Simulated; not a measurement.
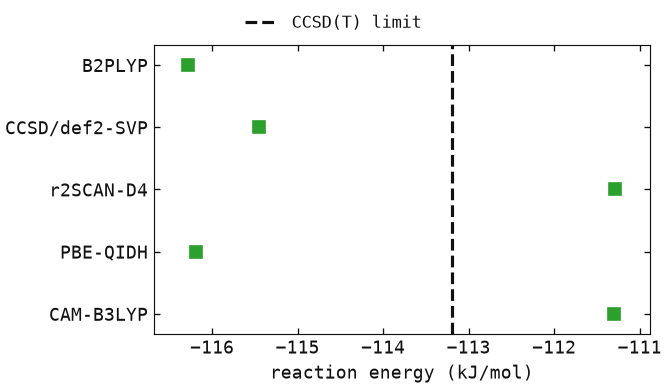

Electronic reaction energy of GaBSiH₆ ([BH2][GaH][SiH3]) + H₂S (S) → GaSiH₅S ([SiH3][GaH][SH]) + BH₃ (B) (SMILES in brackets) at several levels (functionals in def2-TZVPP unless a basis is named), isolated molecules at PBE0-D4 triple-zeta geometries, minima by their frequencies, no zero-point or thermal terms. The line is frozen-core CCSD(T) at the basis limit (MP2 extrapolated from triple and quadruple zeta, plus CCSD(T) less MP2 in a smaller set). B2PLYP and PBE-QIDH hold a correlation term that converges slowly with the basis, so part of the distance to the limit is basis error. No dispersion term is added to B2PLYP, PBE-QIDH and CAM-B3LYP. The distance of CCSD/def2-SVP to the limit includes basis error.

Q: What do zero-point energy and temperature add?

A: Zero-point change 4.1 kJ/mol; at 298.15 K and 1 bar the CCSD(T) limit plus thermal terms gives an enthalpy of reaction of −109.9 and a free energy of −104.5 kJ/mol (harmonic PBE0-D4 modes, ideal gas).

Q: What range do the values span, the line included?

A: From −116.3 kJ/mol (B2PLYP) to −111.3 kJ/mol (r2SCAN-D4).

Caveats: no scalar relativity up to krypton; outer-core shells are correlated without core-valence functions, which makes the correlated values less sure.
